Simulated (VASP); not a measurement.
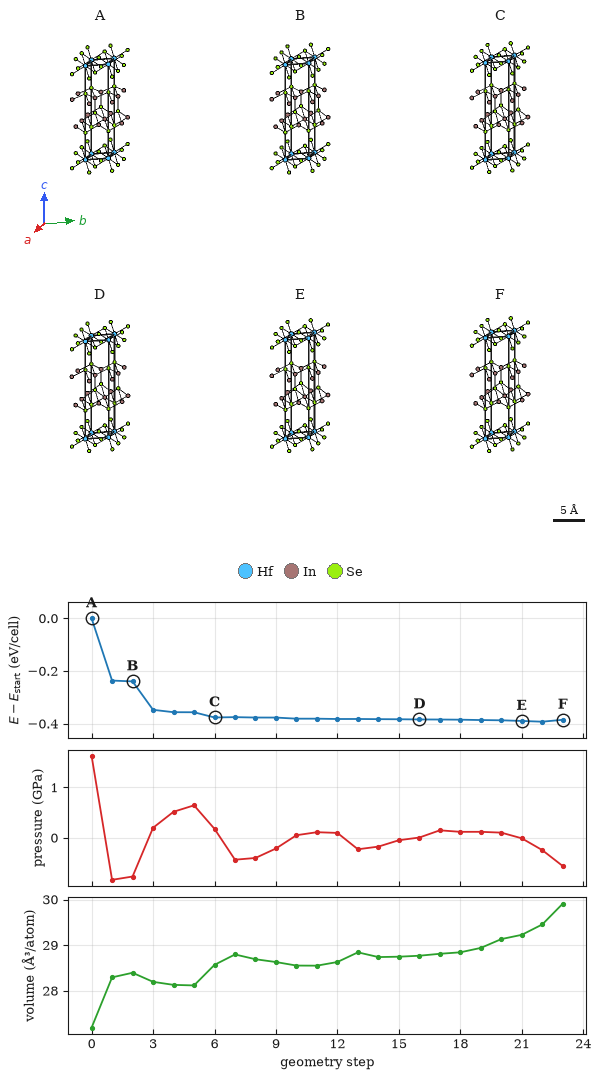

Frames of a relaxation of crystalline HfIn2Se5 (a generated structure, set up in P3m1), marked on the history of the run. Style: ball-and-stick. Shown: the cell of the calculation, slightly off an axis.

The run lets cell and atoms move.

Method: Kohn-Sham DFT of a periodic cell, PBE, VASP PAW PBE potentials, recommended (VASP 6.6.1).

Input
```
SYSTEM = HfIn2Se5
PREC = Normal
ENCUT = 520
EDIFF = 1E-4
ISMEAR = 0
SIGMA = 0.15
LREAL = .FALSE.
LASPH = .TRUE.
NELM = 60
ALGO = Fast
ISIF = 3
LWAVE = .FALSE.
LCHARG = .FALSE.
GGA = PE
IBRION = 2
NSW = 24
EDIFFG = -0.08
```

Run as
```bash
cat potpaw_PBE.64/Hf_pv/POTCAR potpaw_PBE.64/In_d/POTCAR potpaw_PBE.64/Se/POTCAR > POTCAR
mpirun -np 1 vasp_std > vasp.out
```

**Describe the path.**

The relaxation stopped without meeting its thresholds, so the last structure isn't shown to be converged. The energy falls by 0.385 eV per cell of the calculation in 23 geometry steps. The largest force component goes from 1.4 to 0.3 eV/Å. Pressure: 1.63 GPa at the start and −0.56 GPa at the end. The largest move relative to the cell is that of a Se atom, 0.22 Å along −c. Largest moves by element: Se 0.22 Å, In 0.12 Å, Hf 0.01 Å. The volume changes by +10.0 %, with a = b 3.950 → 3.998 Å (+1.2 %), c 16.100 → 17.288 Å (+7.4 %). Among the contacts that change: In–Se 2.728 → 2.880 Å, In–Se 2.544 → 2.669 Å, In–Se 2.728 → 2.689 Å, Hf–Se 2.773 → 2.741 Å. Among the angles between lasting bonds that change: Se–In–Se 180.0° → 174.1°, In–Se–In 101.9° → 97.0°, Se–In–Se 101.9° → 97.0°. The space group stays P3m1 (No. 156). From step 0 to 2: an In atom moves most (0.08 Å), volume +4.4 %, energy −0.239 eV per cell of the calculation. From step 2 to 6: Se atoms move most (0.10 Å), volume +0.6 %, energy −0.137 eV per cell of the calculation. From step 6 to 16: a Se atom moves most (0.03 Å), volume +0.7 %, energy −7.5 meV per cell of the calculation. From step 16 to 21: a Se atom moves most (0.06 Å), volume +1.6 %, energy −5.7 meV per cell of the calculation. From step 21 to 23: a Se atom moves most (0.06 Å), volume +2.3 %, energy +4.4 meV per cell of the calculation.

Time and hardware: the PBE cell relaxation behind this (8 atoms in its input) lasted 4.4 min of wall time on one MPI rank of Intel Xeon Platinum 8488C (Sapphire Rapids). The host was shared with other jobs, which can slow a run.
